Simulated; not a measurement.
# O on Rh(111): the work function

The potential energy of an electron, averaged over planes parallel to the surface, for a clean slab of Rh(111) and one with O on its upper face (PBE). Zero is each slab's Fermi level.

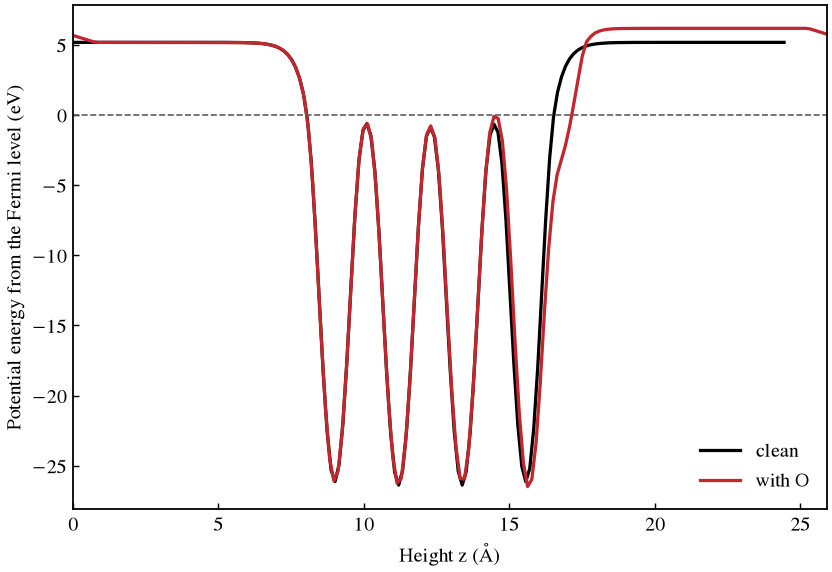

There is one O atom to 12.5 Å² of surface. O raises the work function of the covered face from 5.17 to 6.17 eV; the bare lower face of the same slab stays at 5.17 eV. A rise means that the layer carries a dipole with its negative end outwards, of 0.07 e Å for each adsorbate. The slopes at the cell's edges are the counter-step of the dipole correction.

Unless a measurement is named, the values are calculated.

Wall times of the underlying runs (PBE, cutoff 420 eV), all on 4 threads of Intel Xeon Platinum 8259CL at 2.50GHz (Skylake/Cascade Lake), shared host:

| run | formula | atoms | k-mesh | wall time |
| --- | --- | --- | --- | --- |
| relaxation of atoms | Rh | 4 | 12×12×1 | 16 s |
| relaxation of atoms and DOS | Rh8O | 18 | 6×6×1 | 3.7 min |
